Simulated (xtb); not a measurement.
# C₂H₆O₂Si: property calculation

The run: property calculation of C₂H₆O₂Si. Method and program: GFN2-xTB (xtb 6.7.1 later snapshot).

The geometry comes from this level: GFN2-xTB.

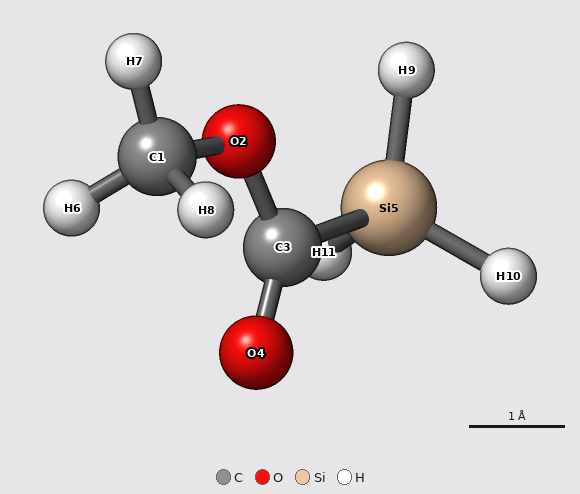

The structure (ball-and-stick view, seen at a tilt; atoms are numbered from 1 in the order of the input). Bond lengths as drawn: C–H 1.09 Å, C–O 1.21 to 1.42 Å, C–Si 1.92 Å and H–Si 1.46 Å.

The input (start.xyz)
```
11

C     -1.46912    -1.20134     0.66109
O     -0.73329    -0.02328     0.34698
C      0.47122    -0.18816    -0.21287
O      0.94388    -1.27170    -0.45282
Si     1.29433     1.50381    -0.57369
H     -1.67323    -1.76982    -0.24842
H     -2.39583    -0.87184     1.12366
H     -0.89682    -1.82883     1.34708
H      0.44256     2.52964     0.01939
H      2.63067     1.47862     0.01595
H      1.38563     1.64289    -2.02634
```

File xcontrol
```
$chrg 0
$spin 0
$cube
   step=0.35
$write
   density=true
$end
```

Run on 1 thread of Arm Neoverse V1, 24 GiB of memory available, shared host.

Launch command:
```bash
xtb --input xcontrol --gfn 2 --sp --parallel 1 -- start.xyz | tee xtb.out
```

Log
```
* xtb version 6.7.1
   ID    Z sym.   atoms
    1    6 C      1, 3
    2    8 O      2, 4
    3   14 Si     5
    4    1 H      6-11

           -------------------------------------------------
          |                Calculation Setup                |
           -------------------------------------------------

          program call               : xtb --input xcontrol --gfn 2 --sp --parallel 1 -- start.xyz
          coordinate file            : start.xyz
          omp threads                :                     1

           -------------------------------------------------
          |                 G F N 2 - x T B                 |
           -------------------------------------------------

      * Hamiltonian:
        H0-scaling (s, p, d)           1.850000    2.230000    2.230000
        zeta-weighting                 0.500000
      * Dispersion:
        s8                             2.700000
        a1                             0.520000
        a2                             5.000000
        s9                             5.000000
      * Repulsion:
        kExp                           1.500000    1.000000
        rExp                           1.000000
      * Coulomb:
        alpha                          2.000000
        third order                    shell-resolved
        anisotropic                    true
        a3                             3.000000
        a5                             4.000000
        cn-shift                       1.200000
        cn-exp                         4.000000
        max-rad                        5.000000

          ...................................................
          :                      SETUP                      :
          :.................................................:
          :  # basis functions                  32          :
          :  # atomic orbitals                  31          :
          :  # shells                           17          :
          :  # electrons                        30          :
          :  max. iterations                   250          :
          :  Hamiltonian                  GFN2-xTB          :
          :  restarted?                      false          :
          :  GBSA solvation                  false          :
          :  PC potential                    false          :
          :  electronic temp.          300.0000000     K    :
          :  accuracy                    1.0000000          :
          :  -> integral cutoff          0.2500000E+02      :
          :  -> integral neglect         0.1000000E-07      :
          :  -> SCF convergence          0.1000000E-05 Eh   :
          :  -> wf. convergence          0.1000000E-03 e    :
          :  Broyden damping             0.4000000          :
          :  net charge                          0          :
          :  unpaired electrons                  0          :
          ...................................................

 iter      E             dE          RMSdq      gap      omega  full diag
   1    -17.2648290 -0.172648E+02  0.620E+00    4.07       0.0  T
   2    -17.3377731 -0.729441E-01  0.348E+00    3.48       1.0  T
   3    -17.3387673 -0.994269E-03  0.181E+00    3.71       1.0  T
   4    -17.3404275 -0.166017E-02  0.859E-01    3.57       1.0  T
   5    -17.3413451 -0.917594E-03  0.304E-01    3.62       1.0  T
   6    -17.3413602 -0.151562E-04  0.123E-01    3.61       1.0  T
   7    -17.3413805 -0.202754E-04  0.545E-02    3.61       1.0  T
   8    -17.3413829 -0.239395E-05  0.137E-02    3.61       2.2  T
   9    -17.3413831 -0.162459E-06  0.444E-03    3.61       6.8  T
  10    -17.3413831 -0.806654E-08  0.118E-03    3.61      25.5  T
  11    -17.3413831 -0.416266E-08  0.345E-04    3.61      87.4  T
  12    -17.3413831 -0.113399E-09  0.134E-04    3.61     224.6  T

   *** convergence criteria satisfied after 12 iterations ***

         #    Occupation            Energy/Eh            Energy/eV
      -------------------------------------------------------------
         1        2.0000           -0.7567280             -20.5916
       ...           ...                  ...                  ...
         9        2.0000           -0.5098563             -13.8739
        10        2.0000           -0.4917632             -13.3816
        11        2.0000           -0.4675307             -12.7222
        12        2.0000           -0.4486146             -12.2074
        13        2.0000           -0.4437798             -12.0759
        14        2.0000           -0.4432136             -12.0605
        15        2.0000           -0.3853854             -10.4869 (HOMO)
        16                         -0.2526692              -6.8755 (LUMO)
        17                         -0.1987065              -5.4071
        18                         -0.1939263              -5.2770
        19                         -0.1812400              -4.9318
        20                         -0.0989294              -2.6920
       ...                                ...                  ...
        31                          0.6652490              18.1023
      -------------------------------------------------------------
                  HL-Gap            0.1327162 Eh            3.6114 eV
             Fermi-level           -0.3190273 Eh           -8.6812 eV

 SCC (total)                   0 d,  0 h,  0 min,  0.006 sec
 SCC setup                      ...        0 min,  0.000 sec (  1.269%)
 Dispersion                     ...        0 min,  0.000 sec (  0.915%)
 classical contributions        ...        0 min,  0.000 sec (  0.156%)
 integral evaluation            ...        0 min,  0.001 sec ( 12.663%)
 iterations                     ...        0 min,  0.003 sec ( 58.588%)
 molecular gradient             ...        0 min,  0.001 sec ( 23.806%)
 printout                       ...        0 min,  0.000 sec (  2.296%)

         :::::::::::::::::::::::::::::::::::::::::::::::::::::
         ::                     SUMMARY                     ::
         :::::::::::::::::::::::::::::::::::::::::::::::::::::
         :: total energy             -17.194734869644 Eh    ::
         :: gradient norm              0.000303577896 Eh/a0 ::
         :: HOMO-LUMO gap              3.611392755946 eV    ::
         ::.................................................::
         :: SCC energy               -17.341379517946 Eh    ::
         :: -> isotropic ES            0.054092679048 Eh    ::
         :: -> anisotropic ES          0.000547185459 Eh    ::
         :: -> anisotropic XC          0.000789317460 Eh    ::
         :: -> dispersion             -0.005782040873 Eh    ::
         :: repulsion energy           0.146644648302 Eh    ::
         :: add. restraining           0.000000000000 Eh    ::
         :: total charge              -0.000000000000 e     ::
         :::::::::::::::::::::::::::::::::::::::::::::::::::::

           -------------------------------------------------
          |                Property Printout                |
           -------------------------------------------------

    * Orbital Energies and Occupations

         #    Occupation            Energy/Eh            Energy/eV
      -------------------------------------------------------------
         1        2.0000           -0.7567280             -20.5916
       ...           ...                  ...                  ...
         3        2.0000           -0.7076702             -19.2567
         4        2.0000           -0.6611898             -17.9919
         5        2.0000           -0.6063759             -16.5003
         6        2.0000           -0.5814023             -15.8208
         7        2.0000           -0.5599303             -15.2365
         8        2.0000           -0.5536461             -15.0655
         9        2.0000           -0.5098563             -13.8739
        10        2.0000           -0.4917632             -13.3816
        11        2.0000           -0.4675307             -12.7222
        12        2.0000           -0.4486146             -12.2074
        13        2.0000           -0.4437798             -12.0759
        14        2.0000           -0.4432136             -12.0605
        15        2.0000           -0.3853854             -10.4869 (HOMO)
        16                         -0.2526692              -6.8755 (LUMO)
        17                         -0.1987065              -5.4071
        18                         -0.1939263              -5.2770
        19                         -0.1812400              -4.9318
        20                         -0.0989294              -2.6920
        21                         -0.0652920              -1.7767
        22                          0.0460337               1.2526
        23                          0.1307793               3.5587
        24                          0.1695236               4.6130
        25                          0.1921525               5.2287
        26                          0.2579395               7.0189
       ...                                ...                  ...
        31                          0.6652490              18.1023
      -------------------------------------------------------------
                  HL-Gap            0.1327162 Eh            3.6114 eV
             Fermi-level           -0.3190273 Eh           -8.6812 eV

     #   Z          covCN         q      C6AA      α(0)
     1   6          3.651     0.039    20.232     6.461
     2   8          1.712    -0.273    18.525     5.811
     3   6          2.610     0.240    23.009     7.845
     4   8          0.858    -0.416    22.007     6.290
     5  14          3.641     0.426    99.447    19.125
     6   1          0.924     0.060     2.205     2.322
     7   1          0.925     0.064     2.158     2.297
     8   1          0.924     0.060     2.194     2.317
     9   1          0.919    -0.069     4.594     3.352
    10   1          0.919    -0.064     4.454     3.301
    11   1          0.919    -0.065     4.493     3.315

 Mol. C6AA /au·bohr⁶  :       1497.619133
 Mol. C8AA /au·bohr⁸  :      44088.294954
 Mol. α(0) /au        :         62.434653

Wiberg/Mayer (AO) data.
largest (>0.10) Wiberg bond orders for each atom

 ---------------------------------------------------------------------------
     #   Z sym  total        # sym  WBO       # sym  WBO       # sym  WBO
 ---------------------------------------------------------------------------
     1   6      3.933 --     7      0.982     6      0.977     8      0.977
                             2      0.951
     2   8      2.310 --     3      1.156     1      0.951     4      0.176
     3   6      3.842 --     4      1.795     2      1.156     5      0.781
     4   8      2.055 --     3      1.795     2      0.176
     5  14      3.588 --     9      0.904    10      0.903    11      0.902
                             3      0.781
     6   1      0.996 --     1      0.977
     7   1      0.996 --     1      0.982
     8   1      0.996 --     1      0.977
     9   1      0.995 --     5      0.904
    10   1      0.996 --     5      0.903
    11   1      0.996 --     5      0.902
 ---------------------------------------------------------------------------

Topologies differ in total number of bonds
Writing topology from bond orders to xtbtopo.mol

molecular dipole:
                 x           y           z       tot (Debye)
 q only:       -0.342       0.825       0.174
   full:       -0.566       0.540       0.270       2.103
molecular quadrupole (traceless):
                xx          xy          yy          xz          yz          zz
 q only:        1.168       6.984      -0.429      -0.907      -3.203      -0.739
  q+dip:        1.123       5.259      -2.693       0.421      -2.506       1.570
   full:        0.763       6.298      -2.026       0.486      -2.963       1.264

 cube_pthr     :   0.050
 cube_step     :   0.350
 cube_boundoffset     :   3.000
 non-zero P (%):  37.121   nmat:     196
 Grid Boundaries (x y z) :
   7.9712458242552540        7.7803267938848508        5.5456122679537030
  -7.5274625411493901       -6.4559878284896000       -6.8292276353633827
 Total # of points       66420
 writing density.cub
 N    (numint) : 22.105
cpu  time for cube

           -------------------------------------------------
          | TOTAL ENERGY              -17.194734869644 Eh   |
          | GRADIENT NORM               0.000303577896 Eh/α |
          | HOMO-LUMO GAP               3.611392755946 eV   |
           -------------------------------------------------

------------------------------------------------------------------------
------------------------------------------------------------------------
 total:
 *  cpu-time:     0 d,  0 h,  0 min,  0.646 sec
 * ratio c/w:     1.000 speedup
 SCF:
 *  cpu-time:     0 d,  0 h,  0 min,  0.006 sec
 * ratio c/w:     1.000 speedup
```

Standard error
```
normal termination of xtb
```

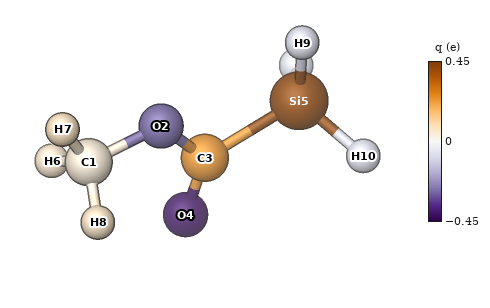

Mulliken charges, as the colour of each atom (ball-and-stick view, seen at a tilt; atoms are numbered from 1 in the order of the input). By element: C +0.04 to +0.24, O −0.42 to −0.27, Si +0.43 and H −0.07 to +0.06 e.

Summary

- outcome: converged
- electrons treated: 30
- total energy: −17.194735 hartree
- dispersion energy: −0.005782 hartree
- basis functions: 32
- HOMO: −10.49 eV
- LUMO: −6.88 eV
- dipole moment: 2.10 D
- wall time: 0.66 s
- peak memory: 0.071 GiB
